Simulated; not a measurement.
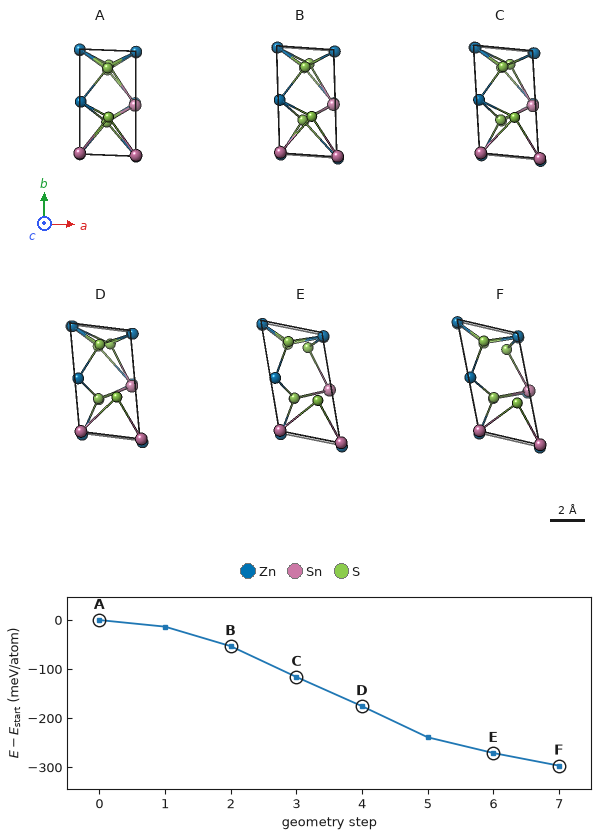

Frames of a relaxation of a crystal of Zn2SnS3 (a generated structure, set up in P1) (coarse preliminary run), marked on the history of the run. The picture is a ball-and-stick view of the cell of the calculation, seen along the c axis.

The calculation used DFT PBE, scalar-relativistic, plane waves, PAW. Settings: plane-wave cutoff 420 eV; k-point mesh 6 × 4 × 2; occupations gaussian; smearing width 0.2 eV; no spin polarisation; cell and atoms relaxed; force threshold 0.025 eV/Å; at most 60 steps.

> What happens along the run?

The run was cut off at its time limit before the relaxation converged, so the last structure is only a point on the way. The energy falls by 296 meV per atom in 7 geometry steps. Largest force component: 0.45 eV/Å at the start, 0.29 eV/Å at the end. The pressure goes from 1.87 to −0.59 GPa. The largest moves relative to the cell, 0.96 Å, are those of S atoms. Largest moves by element: S 0.96 Å, Zn 0.29 Å, Sn 0.10 Å. Cell: a 3.374 → 3.728 Å (+10.5 %), b 6.286 → 6.805 Å (+8.3 %), c 10.792 → 11.209 Å (+3.9 %), α 90.9° → 89.5°, β 89.3° → 89.9°, γ 92.3° → 114.1°. Volume +13.5 %. Among the contacts that change: S–Zn 2.557 → 3.952 Å, S–Zn 2.577 → 3.967 Å, S–Zn 2.724 → 4.079 Å, S–Zn 2.791 → 4.145 Å. Bonds break: S–Zn (2.56 → 3.95 Å), S–Zn (2.58 → 3.97 Å), S–Zn (2.65 → 3.81 Å), S–Zn (2.69 → 3.94 Å). Among the angles between lasting bonds that change: Zn–S–Zn 88.1° → 127.9°, Zn–S–Zn 90.4° → 128.4°, Zn–S–Zn 141.7° → 116.9°. The space group stays P1 (No. 1). From step 0 to 2: an S atom moves most (0.23 Å), volume +5.8 %, energy −53.2 meV per atom. From step 2 to 3: an S atom moves most (0.18 Å), volume +3.4 %, energy −62.7 meV per atom. From step 3 to 4: an S atom moves most (0.16 Å), volume +2.8 %, energy −59.5 meV per atom. From step 4 to 6: an S atom moves most (0.33 Å), volume +1.0 %, energy −95.3 meV per atom. From step 6 to 7: a Zn atom moves most (0.20 Å), energy −25.7 meV per atom.

```tsv
step	E − E(0), meV/atom	largest force component, eV/Å	pressure, GPa	volume, Å³/atom
0	0.00	0.4456	1.87	19.056
1	-13.43	0.4887	-0.17	19.592
2	-53.17	0.8211	-0.47	20.159
3	-115.84	0.9243	-1.12	20.835
4	-175.36	0.7157	-1.54	21.414
5	-238.66	0.3791	0.23	21.389
6	-270.66	0.2270	-0.27	21.630
7	-296.40	0.2885	-0.59	21.625
```

The PBE cell relaxation behind this (12 atoms in its input) was stopped at its time limit after 8.2 min of wall time on one thread of Intel Xeon at 2.7 GHz, with a peak memory of 0.67 GiB. The command was `dft run input.yaml --threads 1 --pin off --max-ram 2560MiB --backend cpu --events-out ev --progress --plain --runs-dir out`. The host was shared with other jobs. The program was a development build.
